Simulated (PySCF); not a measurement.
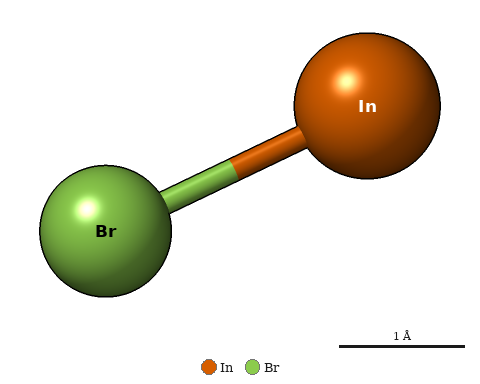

A diatomic species, drawn at its M06-L/STO-3G bond length. The species is neutral and a spin singlet. Program: PySCF 2.14.0; non-relativistic.

Give the equilibrium distance, the harmonic wavenumber and the dissociation energy to ground-configuration atoms with M06-L/STO-3G; SCS-MP2/STO-3G.

The species is InBr.

```tsv
level	r_e (Å)	ω_e (cm⁻¹)	D_e (eV)
M06-L/STO-3G	2.342	272	6.45
SCS-MP2/STO-3G	2.411	269	5.17
```
